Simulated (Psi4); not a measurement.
# Cl2HOSV (SMILES [OH][V](=[S])([Cl])[Cl]): MP2/def2-SVP (density fitting, density fitting for correlation, sweep point 1)

We compute a single-point energy of Cl2HOSV. Input form: a Python script.

The calculation is run with Psi4 1.11.

**1. The structure to begin with**

The species is Cl2HOSV (6 atoms), typed as a singlet with charge 0. As SMILES, `[OH][V](=[S])([Cl])[Cl]`. The coordinates come from a PBE0-D4/def2-TZVP relaxation.

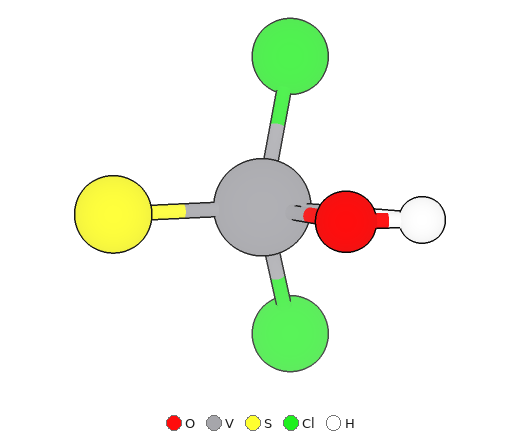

The structure, seen from a chosen angle (oxygen red, vanadium grey, sulfur yellow, chlorine green, hydrogen white).

**2. The energy at MP2/def2-SVP (density fitting, density fitting for correlation, sweep point 1)**

Input file job.py:

```python
import psi4

psi4.set_memory(1600000000)
psi4.set_num_threads(1)
psi4.core.set_output_file('output.dat', False)

mol = psi4.geometry("""
0 1
O      0.134700    -0.006000     1.424700
V      0.147600    -0.103200    -0.313400
S      1.817300    -1.039400    -0.827900
Cl    -1.549500    -1.205300    -0.999300
Cl     0.120000     1.859200    -1.158200
H     -0.628200     0.430600     1.828000
symmetry c1
""")

psi4.set_options(dict(basis='def2-SVP', scf_type='df', num_frozen_docc=21))

E, wfn = psi4.energy('mp2', return_wfn=True)
print(f'total energy {E:.8f} hartree = {E * 27.211386:.5f} eV')
for k, v in sorted(psi4.core.scalar_variables().items()):
    print(f'{k:45s} {v:18.10f}')
```

Command:

```bash
$ python job.py
```

output.dat:

```text
=> Loading Basis Set <=

    Name: DEF2-SVP
    Role: ORBITAL
    Keyword: BASIS

         ---------------------------------------------------------
                                   SCF
                              RHF Reference
                        1 Threads,   1525 MiB Core
         ---------------------------------------------------------

  ==> Geometry <==

    Molecular point group: c1
    Full point group: C1

    Geometry (in Angstrom), charge = 0, multiplicity = 1:

       Center              X                  Y                   Z               Mass
    ------------   -----------------  -----------------  -----------------  -----------------
         O            0.033699448869     0.083988059416     1.973696177374    15.994914619570
         V            0.046599448869    -0.013211940584     0.235596177374    50.943957040000
         S            1.716299448869    -0.949411940584    -0.278903822626    31.972071174400
         CL          -1.650500551131    -1.115311940584    -0.450303822626    34.968852682000
         CL           0.018999448869     1.949188059416    -0.609203822626    34.968852682000
         H           -0.729200551131     0.520588059416     2.376996177374     1.007825032230

  Running in c1 symmetry.

  Rotational constants: A =      0.06114  B =      0.05542  C =      0.04233 [cm^-1]
  Rotational constants: A =   1833.07531  B =   1661.33762  C =   1269.00801 [MHz]
  Nuclear repulsion =  561.759820860421655

  Charge       = 0
  Multiplicity = 1
  Electrons    = 82
  Nalpha       = 41
  Nbeta        = 41

  ==> Algorithm <==

  SCF Algorithm Type is DF.
  DIIS enabled.
  MOM disabled.
  Fractional occupation disabled.
  Guess Type is SAD.
  Energy threshold   = 1.00e-08
  Density threshold  = 1.00e-08
  Integral threshold = 1.00e-12

  ==> Primary Basis <==

  Basis Set: DEF2-SVP
    Blend: DEF2-SVP
    Number of shells: 44
    Number of basis functions: 104
    Number of Cartesian functions: 113
    Spherical Harmonics?: true
    Max angular momentum: 3

   => Loading Basis Set <=

    Name: (DEF2-SVP AUX)
    Role: JKFIT
    Keyword: DF_BASIS_SCF

  ==> Integral Setup <==

  DFHelper Memory: AOs need 0.065 GiB; user supplied 1.118 GiB.
  SCF_SUBTYPE=INCORE selected. In-core MEM_DF algorithm will be used.
  Using in-core AOs.

  ==> MemDFJK: Density-Fitted J/K Matrices <==

    J tasked:                   Yes
    K tasked:                   Yes
    wK tasked:                   No
    Memory [MiB]:              1144
    Algorithm:                 Core
    Schwarz Cutoff:           1E-12
    Mask sparsity (%):       3.9201
    Fitting Condition:        1E-10

   => Auxiliary Basis Set <=

  Basis Set: (DEF2-SVP AUX)
    Blend: DEF2-UNIVERSAL-JKFIT
    Number of shells: 203
    Number of basis functions: 743
    Number of Cartesian functions: 955
    Spherical Harmonics?: true
    Max angular momentum: 6

  Minimum eigenvalue in the overlap matrix is 9.0831558499E-03.
  Reciprocal condition number of the overlap matrix is 2.2770567904E-03.
    Using symmetric orthogonalization.

  ==> Pre-Iterations <==

  SCF Guess: Superposition of Atomic Densities via on-the-fly atomic UHF (no occupation information).

   -------------------------
    Irrep   Nso     Nmo
   -------------------------
     A        104     104
   -------------------------
    Total     104     104
   -------------------------

  ==> Iterations <==

                           Total Energy        Delta E     RMS |[F,P]|

   @DF-RHF iter SAD: -2333.24276873301687   -2.33324e+03   0.00000e+00
   @DF-RHF iter   1: -2333.71633747127908   -4.73569e-01   9.00266e-03 ADIIS/DIIS
   @DF-RHF iter   2: -2326.73343883336020    6.98290e+00   4.28675e-02 ADIIS/DIIS
   @DF-RHF iter   3: -2333.92176281245247   -7.18832e+00   8.90973e-03 ADIIS/DIIS
   @DF-RHF iter   4: -2334.23526185149785   -3.13499e-01   2.12362e-03 ADIIS/DIIS
   @DF-RHF iter   5: -2334.25628680201135   -2.10250e-02   5.73589e-04 ADIIS/DIIS
   @DF-RHF iter   6: -2334.25806060380819   -1.77380e-03   1.86677e-04 ADIIS/DIIS
   @DF-RHF iter   7: -2334.25860377355457   -5.43170e-04   1.40452e-04 ADIIS/DIIS
   @DF-RHF iter   8: -2334.25908994726751   -4.86174e-04   7.62249e-05 DIIS
   @DF-RHF iter   9: -2334.25947233661782   -3.82389e-04   4.71961e-05 DIIS
   @DF-RHF iter  10: -2334.25965882999208   -1.86493e-04   2.45436e-05 DIIS
   @DF-RHF iter  11: -2334.25971629805190   -5.74681e-05   1.50884e-05 DIIS
   @DF-RHF iter  12: -2334.25973482697282   -1.85289e-05   1.15614e-05 DIIS
   @DF-RHF iter  13: -2334.25974748680119   -1.26598e-05   8.42489e-06 DIIS
   @DF-RHF iter  14: -2334.25975476700523   -7.28020e-06   7.00632e-06 DIIS
   @DF-RHF iter  15: -2334.25976484828379   -1.00813e-05   4.42778e-06 DIIS
   @DF-RHF iter  16: -2334.25976943961314   -4.59133e-06   2.23043e-06 DIIS
   @DF-RHF iter  17: -2334.25976982210477   -3.82492e-07   1.55392e-06 DIIS
   @DF-RHF iter  18: -2334.25976990963863   -8.75339e-08   5.74720e-07 DIIS
   @DF-RHF iter  19: -2334.25976992395999   -1.43214e-08   3.63921e-07 DIIS
   @DF-RHF iter  20: -2334.25976993228824   -8.32824e-09   2.73957e-07 DIIS
   @DF-RHF iter  21: -2334.25976993861423   -6.32599e-09   1.98715e-07 DIIS
   @DF-RHF iter  22: -2334.25976994322082   -4.60659e-09   1.30190e-07 DIIS
   @DF-RHF iter  23: -2334.25976994492794   -1.70712e-09   6.18376e-08 DIIS
   @DF-RHF iter  24: -2334.25976994520170   -2.73758e-10   3.13859e-08 DIIS
   @DF-RHF iter  25: -2334.25976994524581   -4.41105e-11   2.10389e-08 DIIS
   @DF-RHF iter  26: -2334.25976994528719   -4.13820e-11   1.03117e-08 DIIS
   @DF-RHF iter  27: -2334.25976994529674   -9.54969e-12   6.57996e-09 DIIS
  Energy and wave function converged.

  ==> Post-Iterations <==

    Orbital Energies [Eh]
    ---------------------

    Doubly Occupied:

       1A   -201.846000     2A   -104.807849     3A   -104.807788
       4A    -91.963795     5A    -24.233183     6A    -20.610499
       7A    -20.391439     8A    -20.388622     9A    -20.383281
      10A    -10.571966    11A    -10.571956    12A     -9.001385
      13A     -8.046086    14A     -8.046076    15A     -8.043834
      16A     -8.043825    17A     -8.043714    18A     -8.043704
      19A     -6.687778    20A     -6.685517    21A     -6.684945
      22A     -3.427024    23A     -2.262257    24A     -2.258234
      25A     -2.255081    26A     -1.335996    27A     -1.094335
      28A     -1.085822    29A     -0.934837    30A     -0.724069
      31A     -0.594987    32A     -0.573412    33A     -0.546220
      34A     -0.542807    35A     -0.522905    36A     -0.504898
      37A     -0.500949    38A     -0.483643    39A     -0.465657
      40A     -0.417827    41A     -0.408438

    Virtual:

      42A     -0.012387    43A     -0.012273    44A      0.002754
      45A      0.022514    46A      0.033611    47A      0.070511
      48A      0.197131    49A      0.327200    50A      0.358920
      51A      0.367030    52A      0.375814    53A      0.603417
      54A      0.721545    55A      0.724655    56A      0.747908
      57A      0.791825    58A      0.813844    59A      0.824051
      60A      0.825720    61A      0.852591    62A      0.879152
      63A      0.896392    64A      0.905269    65A      0.930735
      66A      0.962906    67A      0.980332    68A      1.006529
      69A      1.009923    70A      1.013216    71A      1.015930
      72A      1.033664    73A      1.034582    74A      1.131215
      75A      1.144679    76A      1.146179    77A      1.194433
      78A      1.219836    79A      1.259598    80A      1.267260
      81A      1.298473    82A      1.319063    83A      1.352606
      84A      1.400417    85A      1.428903    86A      1.532907
      87A      1.581389    88A      1.626873    89A      1.679396
      90A      1.700156    91A      1.752774    92A      2.318103
      93A      2.363366    94A      2.417911    95A      2.424041
      96A      2.470568    97A      2.486792    98A      2.556226
      99A      2.611138   100A      3.139147   101A      3.160715
     102A      3.311790   103A      3.469859   104A      4.053971

    Final Occupation by Irrep:
              A
    DOCC [    41 ]
    NA   [    41 ]
    NB   [    41 ]

  @DF-RHF Final Energy: -2334.25976994529674

   => Energetics <=

    Nuclear Repulsion Energy =            561.7598208604216552
    One-Electron Energy =               -4334.3539065715231118
    Two-Electron Energy =                1438.3343157658046039
    Total Energy =                      -2334.2597699452967390

Computation Completed

Properties will be evaluated at   0.000000,   0.000000,   0.000000 [a0]

Properties computed using the SCF density matrix

 Multipole Moments:

 ------------------------------------------------------------------------------------
     Multipole            Electronic (a.u.)      Nuclear  (a.u.)        Total (a.u.)
 ------------------------------------------------------------------------------------

 L = 1.  Multiply by 2.5417464519 to convert [e a0] to [Debye]
 Dipole X            :         -0.8633014            0.6376972           -0.2256042
 Dipole Y            :          0.3842132           -0.2382550            0.1459582
 Dipole Z            :         -1.6533023            2.0998382            0.4465359
 Magnitude           :                                                    0.5211482

 ------------------------------------------------------------------------------------

	total time  =          2 seconds =       0.03 minutes

  //>>>>>>>>>>>>>>>>>>>>>>>>>>>>>>>>>>>//
  //               DFMP2               //
  //<<<<<<<<<<<<<<<<<<<<<<<<<<<<<<<<<<<//

   => Loading Basis Set <=

    Name: (DEF2-SVP AUX)
    Role: RIFIT
    Keyword: DF_BASIS_MP2

	 --------------------------------------------------------
	                          DF-MP2
	      2nd-Order Density-Fitted Moller-Plesset Theory
	              RMP2 Wavefunction,   1 Threads

	 --------------------------------------------------------

   => Auxiliary Basis Set <=

  Basis Set: (DEF2-SVP AUX)
    Blend: DEF2-SVP-RI
    Number of shells: 115
    Number of basis functions: 391
    Number of Cartesian functions: 488
    Spherical Harmonics?: true
    Max angular momentum: 5

	 --------------------------------------------------------
	                 NBF =   104, NAUX =   391
	 --------------------------------------------------------
	   CLASS    FOCC     OCC    AOCC    AVIR     VIR    FVIR
	   PAIRS      21      41      20      63      63       0
	 --------------------------------------------------------

	-----------------------------------------------------------
	 ==================> DF-MP2 Energies <====================
	-----------------------------------------------------------
	 Reference Energy          =   -2334.2597699452967390 [Eh]
	 Singles Energy            =      -0.0000000000000000 [Eh]
	 Same-Spin Energy          =      -0.3455524837265633 [Eh]
	 Opposite-Spin Energy      =      -0.7707379214579212 [Eh]
	 Correlation Energy        =      -1.1162904051844844 [Eh]
	 Total Energy              =   -2335.3760603504811115 [Eh]
	-----------------------------------------------------------
	 ================> DF-SCS-MP2 Energies <==================
	-----------------------------------------------------------
	 SCS Same-Spin Scale       =       0.3333333333333333 [-]
	 SCS Opposite-Spin Scale   =       1.2000000000000000 [-]
	 SCS Same-Spin Energy      =      -0.1151841612421878 [Eh]
	 SCS Opposite-Spin Energy  =      -0.9248855057495053 [Eh]
	 SCS Correlation Energy    =      -1.0400696669916931 [Eh]
	 SCS Total Energy          =   -2335.2998396122884515 [Eh]
	-----------------------------------------------------------

	total time  =          1 seconds =       0.02 minutes
```

The script printed:

```text
total energy -2335.37606035 hartree = -63548.81943 eV
CURRENT CORRELATION ENERGY                         -1.1162904052
CURRENT ENERGY                                  -2335.3760603505
CURRENT REFERENCE ENERGY                        -2334.2597699453
CUSTOM SCS-MP2 CORRELATION ENERGY                  -1.0400696670
CUSTOM SCS-MP2 TOTAL ENERGY                     -2335.2998396123
DD SOLVATION ENERGY                                 0.0000000000
HF KINETIC ENERGY                                2332.1501427552
HF POTENTIAL ENERGY                             -4666.4099127005
HF TOTAL ENERGY                                 -2334.2597699453
HF VIRIAL RATIO                                     2.0009045846
MP2 CORRELATION ENERGY                             -1.1162904052
MP2 DOUBLES ENERGY                                 -1.1162904052
MP2 OPPOSITE-SPIN CORRELATION ENERGY               -0.7707379215
MP2 SAME-SPIN CORRELATION ENERGY                   -0.3455524837
MP2 SINGLES ENERGY                                 -0.0000000000
MP2 TOTAL ENERGY                                -2335.3760603505
NUCLEAR REPULSION ENERGY                          561.7598208604
ONE-ELECTRON ENERGY                             -4334.3539065715
PCM POLARIZATION ENERGY                             0.0000000000
PE ENERGY                                           0.0000000000
SCF ITERATION ENERGY                            -2334.2597699453
SCF ITERATIONS                                     27.0000000000
SCF TOTAL ENERGY                                -2334.2597699453
SCS-MP2 CORRELATION ENERGY                         -1.0400696670
SCS-MP2 TOTAL ENERGY                            -2335.2998396123
TWO-ELECTRON ENERGY                              1438.3343157658
```

It took 4.2 s on 1 thread of Intel Xeon Platinum 8488C (Sapphire Rapids), shared host; peak memory 0.28 GiB.

**3. Results**

Level: MP2/def2-SVP (density fitting, density fitting for correlation, sweep point 1), 21 core orbitals frozen.

| quantity | value |
| --- | --- |
| total energy | -2335.37606 Eh |
| HOMO energy (Hartree–Fock orbitals) | -11.11 eV |
| LUMO energy (Hartree–Fock orbitals) | -0.34 eV |
| HOMO–LUMO gap (Hartree–Fock orbitals) | 10.78 eV |
| correlation energy (21 core orbitals frozen) | -1116.3 mEh |
